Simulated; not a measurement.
**Nudged elastic band of WH$_{7}$ClO$_{5}$ (part 2 of 2)**

The same run, continued: WH$_{7}$ClO$_{5}$; RHF/def2-SVP. It belongs to a series of runs on one base structure; here: band between the two ends.

Geometry of the input (Å):
```
W  -0.0833  0.1132  0.1579
H  0.4889  -0.0335  1.7185
Cl 2.1327  -1.1893  0.1678
O  -0.6846  1.7685  0.8909
H  -1.6188  1.9107  0.8083
O  -1.9356  0.1694  -0.3495
H  -2.3313  -0.6598  -0.5787
O  -0.6696  -1.6554  0.4794
H  0.0007  -2.2924  0.6915
O  0.5180  0.3934  -1.5847
H  1.4257  0.3610  -1.8534
O  1.6968  1.6098  0.4635
H  2.4941  1.2167  0.7974
H  1.4208  2.3301  1.0183
```

Log, continued
```
NEB iter  44: max|band force component| = 1.738e-1 eV/Å  barrier→ = 1.9899 eV  barrier← = 2.2843 eV  CI = image 3  Δτ_max = 0.0138 Å  (312 SCF iters)
the calculation of the forces begins
reference -24597.35934742 eV, -903.9362833286 hartree; 39, 39 occupied and 116, 116 virtual orbitals, 1611 factors
1618 factors; integrals over basis functions are off by at most 8.4e-4 eV
mean field -24595.07752548 eV, -903.8524279192 hartree, gradient 1.9e-5 eV, S^2 0.000000; 1 other end points of the search recorded, 0 dependent functions left out
the calculation of the forces begins
reference -24595.07752548 eV, -903.8524279192 hartree; 39, 39 occupied and 116, 116 virtual orbitals, 1618 factors
NEB iter  45: max|band force component| = 3.348e-2 eV/Å  barrier→ = 1.9896 eV  barrier← = 2.2840 eV  CI = image 3  Δτ_max = 0.0000 Å  (783 SCF iters)
```

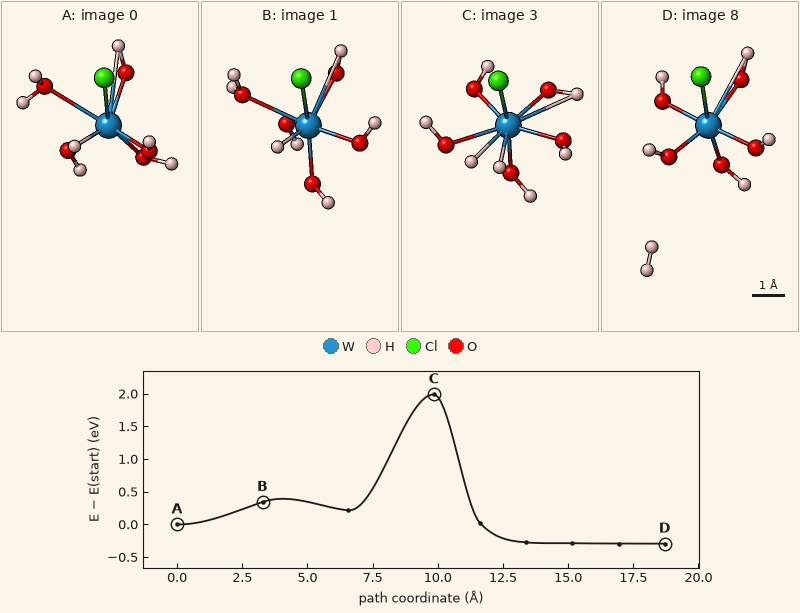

Images of the last band (counted from 0; ball-and-stick, seen at a tilt) above the energy along the path; the line is a cubic interpolation that uses the forces. The highest image is number 3, 1.990 eV above the start and 2.284 eV above the end (the climbing image); the end lies 0.294 eV below the start. The path is 18.71 Å long. The band converged in 45 iterations.

```
Total energy: -24595.07752548 eV, -903.8524279192 hartree
Atom 0 at     0.178733     0.373499     0.065356 Å, force     0.014399    -0.002317     0.018871 eV/Å
Atom 1 at     0.653167    -0.673385     1.650271 Å, force    -0.007057    -0.029795     0.002500 eV/Å
Atom 2 at     2.539909     0.091249    -0.203024 Å, force     0.000677    -0.002973     0.002113 eV/Å
Atom 3 at     0.277621     2.172302    -0.478761 Å, force    -0.002770     0.003750     0.004473 eV/Å
Atom 4 at     0.168934     2.369751    -1.399952 Å, force    -0.000081    -0.003507    -0.001838 eV/Å
Atom 5 at    -1.511072     0.336312     0.814026 Å, force     0.005549    -0.001567    -0.002521 eV/Å
Atom 6 at    -2.085518    -0.393939     0.996276 Å, force    -0.003677    -0.000838    -0.001071 eV/Å
Atom 7 at     0.019365    -1.519864    -0.343002 Å, force    -0.005423     0.001056     0.005819 eV/Å
Atom 8 at     0.438850    -2.181381     0.184899 Å, force     0.006009     0.004324    -0.003983 eV/Å
Atom 9 at    -0.295485     0.321265    -1.771609 Å, force    -0.007396     0.000408     0.001719 eV/Å
Atom 10 at    -0.397737    -0.559101    -2.112279 Å, force     0.002185     0.000380    -0.001256 eV/Å
Atom 11 at     0.689697     1.426562     1.790409 Å, force     0.023395     0.014245    -0.005188 eV/Å
Atom 12 at     1.335095     2.109059     1.655953 Å, force    -0.010622     0.009006     0.003236 eV/Å
Atom 13 at     0.842943     0.169973     1.978738 Å, force    -0.015189     0.007829    -0.022875 eV/Å
Dipole moment:    -0.331345    -0.429237     0.160065 e Å
this run last wrote the band of iteration 45 to [file]
```

The last band as extended XYZ (Å, eV, eV/Å)
```
14
Properties=species:S:1:pos:R:3:forces:R:3 image=0 energy=-24597.06713
W    -0.0833    0.1132    0.1579   -0.0132  -0.0057   0.0146
H     0.4889   -0.0335    1.7185    0.0002   0.0020  -0.0014
Cl    2.1327   -1.1893    0.1678   -0.0001  -0.0047  -0.0035
O    -0.6846    1.7685    0.8909   -0.0046  -0.0003  -0.0085
H    -1.6188    1.9107    0.8083    0.0045   0.0003   0.0010
O    -1.9356    0.1694   -0.3495    0.0032   0.0048   0.0068
H    -2.3313   -0.6598   -0.5787    0.0013  -0.0018   0.0008
O    -0.6696   -1.6554    0.4794    0.0031  -0.0034  -0.0059
H     0.0007   -2.2924    0.6915   -0.0007   0.0025   0.0007
O     0.5180    0.3934   -1.5847   -0.0219   0.0016   0.0000
H     1.4257    0.3610   -1.8534    0.0285  -0.0002  -0.0061
O     1.6968    1.6098    0.4635   -0.0092   0.0147   0.0012
H     2.4941    1.2167    0.7974    0.0034  -0.0007   0.0052
H     1.4208    2.3301    1.0183    0.0055  -0.0092  -0.0050
14
Properties=species:S:1:pos:R:3:forces:R:3 image=1 energy=-24596.72420
W    -0.0495    0.1295    0.1877   -0.0195   0.0035  -0.0082
H     0.2792   -0.3673    1.7389    0.0009   0.0108   0.0179
Cl    2.1894   -1.0867    0.3956   -0.0168  -0.0498   0.0373
O    -0.5982    1.9449   -0.0534   -0.0259   0.0025   0.0349
H    -1.5168    2.1132   -0.2029   -0.0589  -0.0034   0.0618
O    -1.8370    0.1141    0.8733   -0.0079  -0.0021  -0.0372
H    -2.2301   -0.7285    1.0535   -0.0140  -0.0073  -0.0453
O    -0.6898   -1.5543   -0.3690   -0.0195   0.0086   0.0046
H    -0.0946   -2.1133   -0.8507    0.0291  -0.0066   0.0319
O     0.7657    0.3199   -1.5278    0.0226   0.0306   0.0159
H     1.5706   -0.1175   -1.7648    0.0411   0.0373   0.0239
O     1.4199    1.5757    1.1625    0.0244   0.0139  -0.0140
H     2.3282    1.3296    1.2859    0.0311  -0.0298  -0.0635
H     1.3176    2.4829    0.8984    0.0134  -0.0080  -0.0600
14
Properties=species:S:1:pos:R:3:forces:R:3 image=2 energy=-24596.85167
W     0.1533    0.1217    0.1054    0.0154  -0.0144  -0.0084
H     0.7890   -0.7101    1.3911   -0.0030  -0.0071  -0.0020
Cl    2.5618    0.0913   -0.2130   -0.0034   0.0159   0.0098
O    -0.0571    2.0063   -0.2392    0.0116  -0.0007  -0.0074
H    -0.3478    2.2433   -1.1090    0.0156   0.0111  -0.0021
O    -1.4745    0.2081    1.0383   -0.0005  -0.0048  -0.0202
H    -1.8742   -0.5880    1.3597   -0.0202   0.0091   0.0040
O    -0.2973   -1.7519   -0.0861    0.0016   0.0003   0.0026
H    -0.6543   -2.0182   -0.9204    0.0296  -0.0037   0.0281
O     0.0838    0.0046   -1.8029   -0.0127   0.0103   0.0249
H     0.6101   -0.5970   -2.3100   -0.0283   0.0045  -0.0235
O     0.8621    1.4128    1.8917   -0.0115   0.0050  -0.0051
H     1.7780    1.3076    2.1180   -0.0015   0.0145  -0.0113
H     0.7215    2.3119    1.6037    0.0072  -0.0399   0.0108
14
Properties=species:S:1:pos:R:3:forces:R:3 image=3 energy=-24595.07753
W     0.1787    0.3735    0.0654    0.0144  -0.0023   0.0189
H     0.6532   -0.6734    1.6503   -0.0071  -0.0298   0.0025
Cl    2.5399    0.0912   -0.2030    0.0007  -0.0030   0.0021
O     0.2776    2.1723   -0.4788   -0.0028   0.0037   0.0045
H     0.1689    2.3698   -1.4000   -0.0001  -0.0035  -0.0018
O    -1.5111    0.3363    0.8140    0.0055  -0.0016  -0.0025
H    -2.0855   -0.3939    0.9963   -0.0037  -0.0008  -0.0011
O     0.0194   -1.5199   -0.3430   -0.0054   0.0011   0.0058
H     0.4389   -2.1814    0.1849    0.0060   0.0043  -0.0040
O    -0.2955    0.3213   -1.7716   -0.0074   0.0004   0.0017
H    -0.3977   -0.5591   -2.1123    0.0022   0.0004  -0.0013
O     0.6897    1.4266    1.7904    0.0234   0.0142  -0.0052
H     1.3351    2.1091    1.6560   -0.0106   0.0090   0.0032
H     0.8429    0.1700    1.9787   -0.0152   0.0078  -0.0229
14
Properties=species:S:1:pos:R:3:forces:R:3 image=4 energy=-24597.04437
W     0.0972    0.5911   -0.0900   -0.0227   0.0692  -0.0332
H     0.7272   -1.1173    2.5841    0.0416  -0.1410   0.2491
Cl    2.4475    0.0792   -0.3525   -0.0302   0.0052  -0.0795
O     0.2096    2.3045   -0.8319   -0.0378   0.0428  -0.0847
H     0.1703    2.4188   -1.7716   -0.0278   0.0337  -0.0815
O    -1.6541    0.5370    0.4954   -0.0309   0.0443  -0.0658
H    -2.1304   -0.2185    0.8161   -0.0032   0.0349  -0.0281
O    -0.0228   -1.3018    0.1581   -0.0095   0.0641   0.1162
H     0.6746   -1.9349    0.0738    0.0739   0.0685  -0.0567
O    -0.1932    0.2446   -1.9457    0.0107   0.0004  -0.0403
H    -0.2924   -0.6534   -2.2272    0.0040  -0.0059  -0.0347
O     0.6402    1.4351    1.4777   -0.0016  -0.0078  -0.0884
H     1.3166    2.0724    1.6586    0.0053  -0.0251   0.0093
H     0.8642   -0.4145    2.7822    0.0282  -0.1833   0.2185
14
Properties=species:S:1:pos:R:3:forces:R:3 image=5 energy=-24597.34196
W     0.0014    0.6082   -0.2558   -0.0069  -0.0151  -0.0386
H     0.5720   -0.9087    3.1112   -0.0001   0.0029   0.0164
Cl    2.3854    0.1191   -0.7059    0.0042   0.0070   0.0080
O     0.0806    2.2750   -1.1028   -0.0119   0.0198   0.0067
H     0.0537    2.4850   -2.0244   -0.0123  -0.0065  -0.0110
O    -1.7858    0.7055    0.1949   -0.0258   0.0186  -0.0140
H    -2.3240    0.0410    0.6057    0.0023   0.0015  -0.0063
O    -0.0310   -1.1319    0.4949    0.0161   0.0170   0.0106
H     0.6074   -1.8278    0.4602   -0.0046  -0.0021   0.0076
O    -0.1946   -0.1079   -1.9793   -0.0207  -0.0064   0.0050
H     0.4311   -0.5242   -2.5521    0.0224   0.0125  -0.0126
O     0.6855    1.4100    1.2577    0.0198  -0.0134  -0.0138
H     1.5360    1.7320    1.5181    0.0097  -0.0126   0.0007
H     0.8365   -0.8331    3.8048    0.0078  -0.0232   0.0412
14
Properties=species:S:1:pos:R:3:forces:R:3 image=6 energy=-24597.35470
W    -0.0023    0.4514   -0.4849    0.0051  -0.0087   0.0089
H     0.5237   -0.7003    4.1574    0.0066   0.0040   0.0127
Cl    2.4101   -0.0200   -0.8016   -0.0006   0.0002  -0.0075
O     0.0694    2.0464   -1.4643    0.0017  -0.0019  -0.0081
H     0.3421    2.9131   -1.2034    0.0026   0.0079   0.0141
O    -1.8010    0.5893   -0.0855   -0.0073   0.0039  -0.0041
H    -2.3225    0.0045    0.4493    0.0044  -0.0047  -0.0001
O    -0.0149   -1.1266    0.5540   -0.0091  -0.0012   0.0007
H     0.6735   -1.7027    0.8487    0.0008   0.0029   0.0021
O    -0.1380   -0.4493   -2.0909    0.0047  -0.0014  -0.0011
H     0.4821   -0.6559   -2.7750   -0.0007   0.0001  -0.0050
O     0.6686    1.4452    0.9574   -0.0025   0.0050  -0.0050
H     1.5598    1.5759    1.2451   -0.0011  -0.0036  -0.0023
H     0.4039   -0.3287    3.5209   -0.0045  -0.0025  -0.0055
14
Properties=species:S:1:pos:R:3:forces:R:3 image=7 energy=-24597.35935
W     0.0667    0.4234   -0.3782   -0.0022   0.0048  -0.0080
H     0.3564    0.0469    4.5816    0.0009   0.0015   0.0009
Cl    2.3902   -0.1710   -0.9948    0.0002  -0.0016   0.0054
O     0.1740    2.1399   -1.1249   -0.0026   0.0018   0.0027
H     0.0544    2.4104   -2.0232    0.0003  -0.0012  -0.0006
O    -1.6907    0.5956    0.1661    0.0016  -0.0009  -0.0006
H    -2.2260   -0.0697    0.5800   -0.0015   0.0013  -0.0011
O    -0.0337   -1.3344    0.3133    0.0041  -0.0012  -0.0003
H     0.5881   -2.0460    0.3050   -0.0002  -0.0018  -0.0021
O    -0.2535   -0.1812   -2.1223   -0.0019  -0.0012   0.0026
H     0.3462   -0.5323   -2.7635   -0.0005   0.0012  -0.0008
O     0.9010    1.1090    1.1221    0.0016  -0.0035   0.0001
H     1.7872    1.3900    1.2989    0.0000  -0.0001   0.0005
H     0.3944    0.2617    3.8671    0.0002   0.0010   0.0015
14
Properties=species:S:1:pos:R:3:forces:R:3 image=8 energy=-24597.36155
W     0.1356    0.2660   -0.3468   -0.0045   0.0065  -0.0024
H    -0.0673    1.0393    4.5486    0.0030  -0.0004  -0.0083
Cl    2.3740   -0.1824   -1.3065   -0.0026   0.0008   0.0032
O     0.1242    2.0682   -0.8638   -0.0015  -0.0097   0.0009
H    -0.1161    2.4516   -1.6943    0.0006   0.0031  -0.0013
O    -1.5429    0.3174    0.4247    0.0062  -0.0050  -0.0010
H    -2.0098   -0.4123    0.8122   -0.0005   0.0040  -0.0016
O     0.1342   -1.5705    0.1117    0.0000   0.0022   0.0010
H     0.7532   -2.2598   -0.0744    0.0016  -0.0005  -0.0016
O    -0.3847   -0.1150   -2.1056    0.0042   0.0015   0.0047
H     0.1390   -0.3592   -2.8542   -0.0024  -0.0007  -0.0006
O     1.1411    0.7706    1.1198   -0.0015  -0.0012  -0.0019
H     2.0451    1.0291    1.2274   -0.0005  -0.0014   0.0001
H     0.1288    0.9994    3.8284   -0.0020   0.0008   0.0088
```

Key numbers

| quantity | value |
| --- | --- |
| outcome | converged |
| highest image above the start | 1.990 eV |
| highest image above the end | 2.284 eV |
| wall time | 9.6 min (CPU time 35 min) |
| peak memory | 0.53 GiB |

Whether the highest image is a saddle point, and of what order, was not checked.

Hardware: 4 threads of Arm Neoverse V2. The host was shared with other jobs. The program was a development build.
